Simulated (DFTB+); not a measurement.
Geometry relaxation of C2H3AuO2

- system: C2H3AuO2 (Au(CO)(OMe)), SMILES C[O][Au]<-[C-]#[O+]
- method: GFN1-xTB, R-SCC, dispersion built in (DFTB+ 25.1)

The geometry comes from this level: GFN2-xTB.

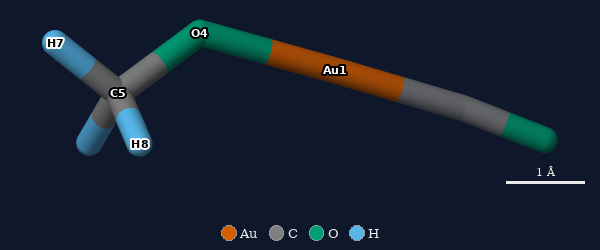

**Figure 1.** The structure as given in the input (stick view, seen at a tilt; atoms are numbered from 1 in the order of the input). Sticks mark near contacts.

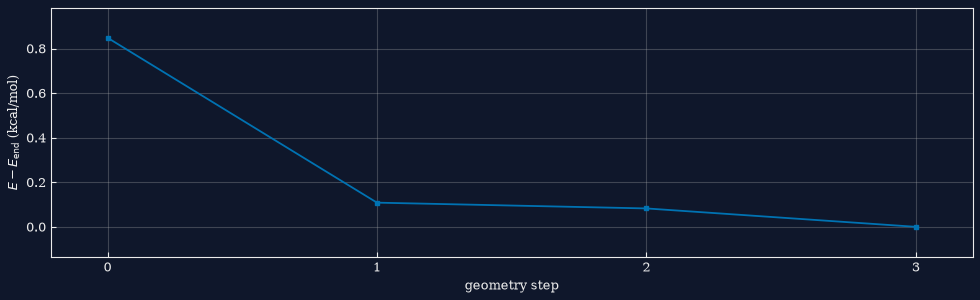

**Figure 2.** Progress of the relaxation, step by step (steps are counted from 0).

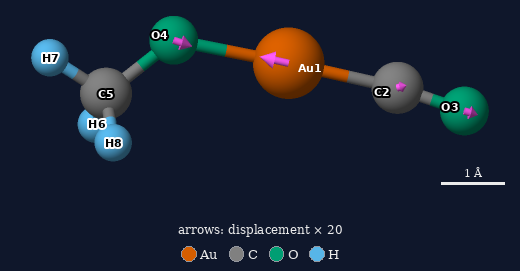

**Figure 3.** The starting structure with the displacements as pink arrows, magnified 20 times (ball-and-stick view, seen on its broad side). The two geometries are laid on each other by the best rigid fit. The largest move after the best rigid fit is that of Au1, 0.024 Å. By element the largest moves are Au 0.024 Å, O 0.016 Å, C 0.008 Å, H 0.004 Å. Distances before and after: Au1–O4 1.893 → 1.853 Å, Au1–C2 1.794 → 1.825 Å, O4–C5 1.385 → 1.396 Å, C2–O3 1.138 → 1.142 Å. The energy falls by 0.85 kcal/mol in 3 geometry steps. (Atoms are counted from 1 in the order of the input.)

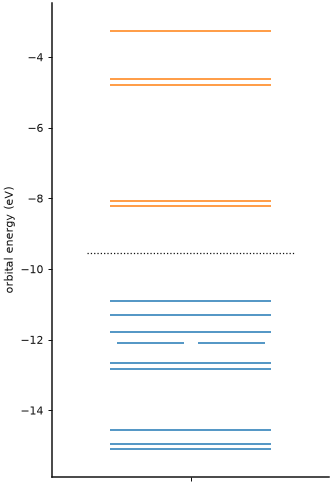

**Figure 4.** Orbital energies near the frontier; the dotted line parts filled from empty levels, and levels within 0.02 eV of each other stand side by side. Highest filled −10.91 eV, lowest empty −8.21 eV, 2.70 eV apart.

The input and output of the run follow.

Input file (dftb_in.hsd):
```
# GFN1-XTB geometry optimisation
Geometry = {
  TypeNames = {
    "Au" "C" "O" "H"
  }
  TypesAndCoordinates [Angstrom] = {
    1 -0.082640 -0.766200 1.073730
    2 0.004810 -0.901020 2.860450
    3 0.184530 -0.874360 3.983360
    3 -0.081700 -0.587920 -0.810440
    2 -0.018800 0.546820 -1.601960
    4 -0.921340 1.166240 -1.493160
    4 0.063770 0.242290 -2.652050
    4 0.851370 1.174140 -1.359920
  }
}

Driver = GeometryOptimisation {
  Optimiser = Rational {}
  MaxSteps = 200
  Convergence = {
    GradElem = 0.01
  }
  AppendGeometries = Yes
}

Hamiltonian = xTB {
  Method = "GFN1-xTB"
  Charge = 0
  SCCTolerance = 1e-08
  Filling = Fermi {
    Temperature [K] = 300
  }
}

Analysis = {
  PrintForces = Yes
}

Options = {
  WriteResultsTag = Yes
}

ParserOptions = {
  ParserVersion = 14
}
```

Launched with:
```bash
dftb+ > run.log
```

What the program printed:
```
|  DFTB+ development version (commit: a23bfb2)

Reading input file 'dftb_in.hsd'
Parser version: 14

--------------------------------------------------------------------------------

Processed input in HSD format written to 'dftb_pin.hsd'

Starting initialization...
--------------------------------------------------------------------------------
OpenMP threads:              1
Chosen random seed:          957320156
Current stacksize:           unlimited
Mode:                        Geometry optimisation relaxation
Self consistent charges:     Yes
SCC-tolerance:                 0.100000E-07
Max. scc iterations:                    100
Shell resolved Hubbard:      Yes
Spin polarisation:           No
Nr. of up electrons:            17.000000
Nr. of down electrons:          17.000000
Periodic boundaries:         No
Electronic solver:           Relatively robust
Mixer:                       Broyden mixer
Mixing parameter:                  0.200000
Nr. of chrg. vec. in memory:            100
Max. SCC-cycles:                        100
Max. nr. of geometry steps:             200
tblite library version:      0.3.0
-> parametrization:          GFN1-xTB
-> repulsion:                Yes
-> dispersion:               Yes
-> halogen bonding:          Yes
-> electrostatics:           Yes
   -> isotropic:             Yes
   -> anisotropic:           No
   -> third-order:           Yes
Electronic temperature:              0.950045E-03 H      0.258520E-01 eV
Initial charges:             Set automatically (system chrg:   0.000E+00)
Included shells:            Au:  d, s, p
                             C:  s, p
                             O:  s, p
                             H:  s, s2
Extra options:
                             Mulliken analysis
                             Force calculation
Force type                   original

--------------------------------------------------------------------------------

***  Geometry step: 0

 iSCC Total electronic   Diff electronic      SCC error
    1   -0.18902701E+02    0.00000000E+00    0.14696872E+01
    2   -0.19150506E+02   -0.18902701E+02    0.98521180E+00
    3   -0.19152042E+02   -0.24780506E+00    0.67376996E+00
    4   -0.19150032E+02   -0.15355594E-02    0.67643642E+00
    5   -0.19266530E+02    0.20100333E-02    0.35758997E+00
    6   -0.19276558E+02   -0.11649884E+00    0.21464303E+00
    7   -0.19288992E+02   -0.10027848E-01    0.32533584E-01
    8   -0.19289428E+02   -0.12434203E-01    0.20956623E-01
    9   -0.19289483E+02   -0.43549682E-03    0.14271526E-01
   10   -0.19289518E+02   -0.55373620E-04    0.65055955E-02
   11   -0.19289522E+02   -0.34889116E-04    0.35365278E-02
   12   -0.19289524E+02   -0.39381353E-05    0.19536791E-02
   13   -0.19289525E+02   -0.17254267E-05    0.17152587E-03
   14   -0.19289525E+02   -0.84422678E-06    0.89077038E-04
   15   -0.19289525E+02   -0.48234021E-08    0.21807334E-04
   16   -0.19289525E+02   -0.81374552E-09    0.10543934E-04
   17   -0.19289525E+02   -0.12117596E-09    0.24164828E-05
   18   -0.19289525E+02   -0.33431036E-10    0.13990865E-05
   19   -0.19289525E+02   -0.88817842E-12    0.21807116E-08

Total Energy:                      -19.1317081535 H         -520.6003 eV
Extrapolated to 0K:                -19.1317081535 H         -520.6003 eV
Total Mermin free energy:          -19.1317081535 H         -520.6003 eV
Force related energy:              -19.1317081535 H         -520.6003 eV

total energy  -1.9131708E+01 H       energy change -1.9131708E+01 H
gradient norm  4.5416259E-02 H/a0    max. gradient  3.5275466E-02 H/a0
step length    0.0000000E+00 a0      max. step      0.0000000E+00 a0

--------------------------------------------------------------------------------

***  Geometry step: 1

 iSCC Total electronic   Diff electronic      SCC error
    1   -0.19285749E+02    0.00000000E+00    0.17962427E-01
    2   -0.19285806E+02    0.37752782E-02    0.83271499E-02
    3   -0.19285811E+02   -0.56366929E-04    0.38757500E-02
    4   -0.19285811E+02   -0.52823686E-05    0.14774416E-02
    5   -0.19285811E+02   -0.16289125E-06    0.38111454E-03
    6   -0.19285811E+02   -0.14862862E-06    0.58326462E-04
    7   -0.19285811E+02   -0.13149037E-07    0.33648193E-04
    8   -0.19285811E+02   -0.63545613E-09    0.15718149E-04
    9   -0.19285811E+02   -0.24299140E-09    0.74745534E-05
   10   -0.19285811E+02   -0.91660013E-12    0.23009999E-06
   11   -0.19285811E+02   -0.25508484E-11    0.86428223E-07
   12   -0.19285811E+02   -0.14210855E-13    0.32387426E-09

Total Energy:                      -19.1328873321 H         -520.6324 eV
Extrapolated to 0K:                -19.1328873321 H         -520.6324 eV
Total Mermin free energy:          -19.1328873321 H         -520.6324 eV
Force related energy:              -19.1328873321 H         -520.6324 eV

total energy  -1.9132887E+01 H       energy change -1.1791787E-03 H
gradient norm  1.8598403E-02 H/a0    max. gradient  1.3567765E-02 H/a0
step length    4.5322966E-02 a0      max. step      3.5203004E-02 a0

--------------------------------------------------------------------------------

***  Geometry step: 2

 iSCC Total electronic   Diff electronic      SCC error
    1   -0.19278023E+02    0.00000000E+00    0.42850894E-01
    2   -0.19278395E+02    0.77884791E-02    0.13554220E-01
    3   -0.19278404E+02   -0.37153113E-03    0.64605270E-02
    4   -0.19278405E+02   -0.97171041E-05    0.24852402E-02
    5   -0.19278405E+02   -0.32803426E-06    0.25956433E-03
    6   -0.19278405E+02   -0.18568454E-06    0.23967786E-03
    7   -0.19278405E+02   -0.16542653E-07    0.33068065E-04
    8   -0.19278405E+02   -0.71014590E-08    0.12907645E-04
    9   -0.19278405E+02   -0.64251537E-09    0.10453505E-04
   10   -0.19278405E+02   -0.25611513E-10    0.59794059E-05
   11   -0.19278405E+02    0.71551653E-11    0.13695951E-06
   12   -0.19278405E+02   -0.12317258E-10    0.57597402E-08

Total Energy:                      -19.1329286913 H         -520.6335 eV
Extrapolated to 0K:                -19.1329286913 H         -520.6335 eV
Total Mermin free energy:          -19.1329286913 H         -520.6335 eV
Force related energy:              -19.1329286913 H         -520.6335 eV

total energy  -1.9132929E+01 H       energy change -4.1359179E-05 H
gradient norm  2.2055353E-02 H/a0    max. gradient  1.4922322E-02 H/a0
step length    2.6794140E-02 a0      max. step      1.8161367E-02 a0

--------------------------------------------------------------------------------

***  Geometry step: 3

 iSCC Total electronic   Diff electronic      SCC error
    1   -0.19281504E+02    0.00000000E+00    0.21351560E-01
    2   -0.19281587E+02   -0.30993119E-02    0.76816571E-02
    3   -0.19281590E+02   -0.82573380E-04    0.32152753E-02
    4   -0.19281590E+02   -0.32971614E-05    0.12818498E-02
    5   -0.19281590E+02   -0.10044485E-06    0.15044912E-03
    6   -0.19281590E+02   -0.46631285E-07    0.66862577E-04
    7   -0.19281590E+02   -0.25247182E-08    0.22637001E-04
    8   -0.19281590E+02   -0.19716246E-08    0.66290090E-05
    9   -0.19281590E+02   -0.44177995E-10    0.12141608E-05
   10   -0.19281590E+02   -0.24407143E-11    0.35358809E-06
   11   -0.19281590E+02   -0.33750780E-12    0.49095736E-07
   12   -0.19281590E+02   -0.46185278E-13    0.15580381E-09

Total Energy:                      -19.1330602535 H         -520.6371 eV
Extrapolated to 0K:                -19.1330602535 H         -520.6371 eV
Total Mermin free energy:          -19.1330602535 H         -520.6371 eV
Force related energy:              -19.1330602535 H         -520.6371 eV

total energy  -1.9133060E+01 H       energy change -1.3156213E-04 H
gradient norm  5.4360425E-03 H/a0    max. gradient  2.9043893E-03 H/a0
step length    1.0667941E-02 a0      max. step      6.7488263E-03 a0

Geometry converged

--------------------------------------------------------------------------------
--------------------------------------------------------------------------------
SCC                                    +       0.02 ( 65.6%)       0.02 ( 66.7%)
--------------------------------------------------------------------------------
Missing                                +       0.01 ( 34.4%)       0.01 ( 33.3%)
Total                                  =       0.03 (100.0%)       0.03 (100.0%)
--------------------------------------------------------------------------------
```

File detailed.out:
```
Fermi distribution function

Geometry optimization step: 3

********************************************************************************
 iSCC Total electronic   Diff electronic      SCC error
   12   -0.19281590E+02   -0.46185278E-13    0.15580381E-09
********************************************************************************

 Total charge:    -0.00000000

 Atomic gross charges (e)
 Atom           Charge
    1       0.44355686
    2       0.26090771
    3      -0.32564171
    4      -0.58127909
    5       0.18717310
    6       0.00122932
    7       0.01496388
    8      -0.00091005

Nr. of electrons (up):     34.00000000
Atom populations (up)
 Atom       Population
    1      10.55644314
    2       3.73909229
    3       6.32564171
    4       6.58127909
    5       3.81282690
    6       0.99877068
    7       0.98503612
    8       1.00091005

l-shell populations (up)
 Atom Sh.   l       Population
    1   1   2       9.00017317
    1   2   0       1.12514094
    1   3   1       0.43112904
    2   1   0       1.32091482
    2   2   1       2.41817747
    3   1   0       1.72630280
    3   2   1       4.59933892
    4   1   0       1.71430857
    4   2   1       4.86697053
    5   1   0       0.96090319
    5   2   1       2.85192371
    6   1   0       0.97907661
    6   2   0       0.01969407
    7   1   0       0.95995256
    7   2   0       0.02508356
    8   1   0       0.98169136
    8   2   0       0.01921870

Orbital populations (up)
 Atom Sh.   l   m       Population  Label
    1   1   2  -2       1.50866160  d_xy
    1   1   2  -1       1.74097721  d_yz
    1   1   2   0       1.75475355  d_z2
    1   1   2   1       1.99796703  d_xz
    1   1   2   2       1.99781379  d_x2-y2
    1   2   0   0       1.12514094  s
    1   3   1  -1       0.07158055  p_y
    1   3   1   0       0.22103146  p_z
    1   3   1   1       0.13851703  p_x
    2   1   0   0       1.32091482  s
    2   2   1  -1       0.70357971  p_y
    2   2   1   0       0.97854375  p_z
    2   2   1   1       0.73605400  p_x
    3   1   0   0       1.72630280  s
    3   2   1  -1       1.53825842  p_y
    3   2   1   0       1.51043690  p_z
    3   2   1   1       1.55064359  p_x
    4   1   0   0       1.71430857  s
    4   2   1  -1       1.53231190  p_y
    4   2   1   0       1.51705079  p_z
    4   2   1   1       1.81760783  p_x
    5   1   0   0       0.96090319  s
    5   2   1  -1       0.86930204  p_y
    5   2   1   0       0.95578620  p_z
    5   2   1   1       1.02683548  p_x
    6   1   0   0       0.97907661  s
    6   2   0   0       0.01969407  s2
    7   1   0   0       0.95995256  s
    7   2   0   0       0.02508356  s2
    8   1   0   0       0.98169136  s
    8   2   0   0       0.01921870  s2

Fermi level:                        -0.3512996893 H           -9.5594 eV
Band energy:                       -18.9470455527 H         -515.5753 eV
TS:                                  0.0000000000 H            0.0000 eV
Band free energy (E-TS):           -18.9470455527 H         -515.5753 eV
Extrapolated E(0K):                -18.9470455527 H         -515.5753 eV
Input / Output electrons (q):     34.0000000000     34.0000000000

Energy H0:                         -19.3912537158 H         -527.6629 eV
Energy SCC:                          0.1096636178 H            2.9841 eV
Total Electronic energy:           -19.2815900979 H         -524.6788 eV
Repulsive energy:                    0.1507466777 H            4.1020 eV
Halogen correction energy:           0.0000000000 H            0.0000 eV
Total energy:                      -19.1330602535 H         -520.6371 eV
Extrapolated to 0:                 -19.1330602535 H         -520.6371 eV
Total Mermin free energy:          -19.1330602535 H         -520.6371 eV
Force related energy:              -19.1330602535 H         -520.6371 eV

Non-constrained calculation

SCC converged

Full geometry written in geo_end.{xyz|gen}

Total Forces
    1     -0.000041612129     -0.000099833726      0.002111600298
    2      0.001839833645     -0.001749625686      0.000943260154
    3     -0.001492599891     -0.000166062410     -0.000472991142
    4     -0.000068723528      0.002904389319      0.001362268112
    5     -0.000062009337     -0.000436461591     -0.000542108971
    6      0.000280288483      0.000149220854     -0.001158688084
    7     -0.000101634196     -0.000607578592     -0.001212636955
    8     -0.000353543047      0.000005951831     -0.001030703413

Maximal derivative component:        0.290439E-02 au

Dipole moment:   -0.06008582    0.43195722   -0.21213674 au
Dipole moment:   -0.15272294    1.09792582   -0.53919785 Debye

Geometry converged
```

Trajectory as extended XYZ (Å, eV, eV/Å), 4 frames, from step=0 to step=3:
```
8
Properties=species:S:1:pos:R:3 step=0 energy=-520.60030
Au   -0.0826   -0.7662    1.0737
C     0.0048   -0.9010    2.8605
O     0.1845   -0.8744    3.9834
O    -0.0817   -0.5879   -0.8104
C    -0.0188    0.5468   -1.6020
H    -0.9213    1.1662   -1.4932
H     0.0638    0.2423   -2.6521
H     0.8514    1.1741   -1.3599
8
Properties=species:S:1:pos:R:3 step=1 energy=-520.63239
Au   -0.0837   -0.7647    1.0551
C     0.0059   -0.9030    2.8677
O     0.1845   -0.8743    3.9889
O    -0.0818   -0.5900   -0.7996
C    -0.0188    0.5481   -1.6049
H    -0.9215    1.1668   -1.4937
H     0.0638    0.2426   -2.6534
H     0.8516    1.1746   -1.3602
8
Properties=species:S:1:pos:R:3 step=2 energy=-520.63351
Au   -0.0843   -0.7641    1.0481
C     0.0063   -0.9050    2.8635
O     0.1848   -0.8741    3.9985
O    -0.0818   -0.5889   -0.7940
C    -0.0190    0.5475   -1.6058
H    -0.9215    1.1671   -1.4944
H     0.0638    0.2425   -2.6551
H     0.8516    1.1748   -1.3608
8
Properties=species:S:1:pos:R:3 step=3 energy=-520.63709
Au   -0.0843   -0.7642    1.0498
C     0.0075   -0.9054    2.8666
O     0.1838   -0.8743    3.9950
O    -0.0817   -0.5873   -0.7944
C    -0.0190    0.5470   -1.6055
H    -0.9214    1.1672   -1.4948
H     0.0637    0.2423   -2.6556
H     0.8514    1.1748   -1.3611
```

Results in brief:

| quantity | value |
| --- | --- |
| outcome | converged |
| total energy | −19.133060 hartree |
| basis functions | 31 |
| largest force | 0.165 eV/Å |
| HOMO | −10.91 eV |
| LUMO | −8.21 eV |
| dipole moment | 1.23 D |
| hardware | 1 thread of Intel Xeon (Granite Rapids), 144 GiB of memory available, shared host |
| peak memory | 0.071 GiB |

Remarks:

Settings chosen away from the usual ones: gtol. These settings are looser than, or depart from, a standard set-up, so the numbers are not reference values for this system.

The DFTB+ run behind this (8 atoms in its input) took 0.06 s of wall time on one thread of Intel Xeon 6975P-C (Granite Rapids). The machine was shared with other jobs.
